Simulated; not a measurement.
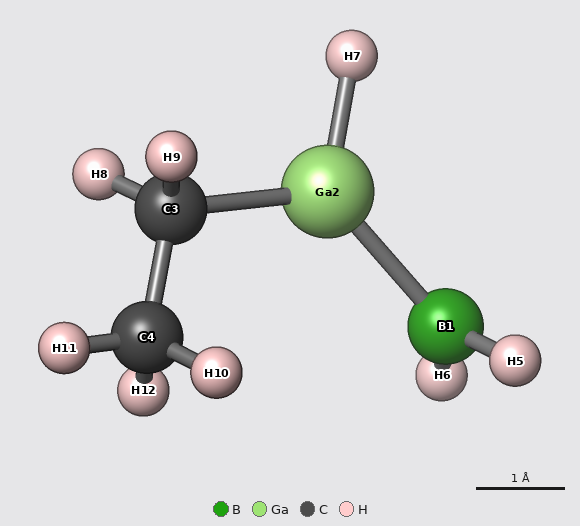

C$_{2}$H$_{8}$BGa, before the relaxation. The picture is a ball-and-stick view, seen from a free direction.

The start comes from GFN2-xTB.

Theory: RKS PBE0-D4/def2-TZVP.

Input
```yaml
crystal:
  periodic: [false, false, false]
  atoms:
    - {symbol: B, position_ang: [-0.399450, 2.271280, -0.880290]}
    - {symbol: Ga, position_ang: [1.028760, 0.873830, -0.206820]}
    - {symbol: C, position_ang: [0.669170, -1.047490, 0.447100]}
    - {symbol: C, position_ang: [-0.833830, -1.361310, 0.416760]}
    - {symbol: H, position_ang: [-0.788510, 2.267400, -1.986690]}
    - {symbol: H, position_ang: [-0.894820, 3.048920, -0.155990]}
    - {symbol: H, position_ang: [2.614750, 1.216840, -0.145990]}
    - {symbol: H, position_ang: [1.052130, -1.188060, 1.467350]}
    - {symbol: H, position_ang: [1.206870, -1.776020, -0.175330]}
    - {symbol: H, position_ang: [-1.227310, -1.263890, -0.598000]}
    - {symbol: H, position_ang: [-1.042200, -2.374760, 0.762790]}
    - {symbol: H, position_ang: [-1.385550, -0.666740, 1.055110]}
basis:
  gaussian: {orbitals: def2-TZVP}
hamiltonian: {xc: pbe0, dispersion: d4}
relax: {f_tol: 0.005, max_steps: 150}
```

What does the optimiser find from here?

H8 moves most after the best rigid fit: 0.11 Å. By element the largest moves are H 0.11 Å, C 0.08 Å, B 0.07 Å, Ga 0.04 Å. Near-neighbour distances that change, for instance: Ga2–C3 2.061 → 1.984 Å, Ga2–H7 1.624 → 1.583 Å, B1–Ga2 2.109 → 2.071 Å, B1–H5 1.173 → 1.199 Å. Among the angles between lasting bonds that change: Ga2–C3–C4 110.8° → 116.7°, C3–Ga2–H7 110.8° → 115.3°, Ga2–C3–H8 110.7° → 106.4°. The energy falls by 12.1 kJ/mol in 7 geometry steps. Largest force component: 0.88 eV/Å at the start, 0.0048 eV/Å at the end. The run took of the order of 100 core-seconds on a shared host.

The structure at the end:

```xyz
12

B    -0.3506    2.2212   -0.8562
Ga    1.0513    0.8429   -0.2045
C     0.6177   -0.9883    0.4249
C    -0.8538   -1.3823    0.4262
H    -0.6858    2.3026   -2.0049
H    -0.8818    2.9982   -0.1127
H     2.5894    1.2185   -0.1849
H     1.0479   -1.0808    1.4295
H     1.2058   -1.6760   -0.1948
H    -1.2878   -1.3263   -0.5758
H    -1.0049   -2.4050    0.7860
H    -1.4473   -0.7248    1.0673
```

The end point in the same view:

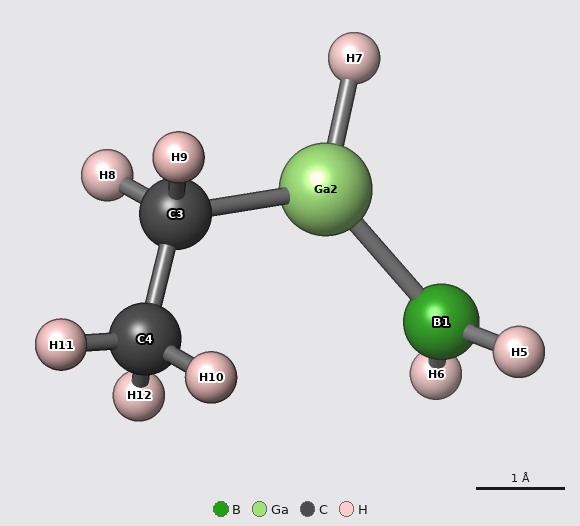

Hardware used: 2 threads of Arm Neoverse V1. The machine was shared with other jobs. The program was a development build.
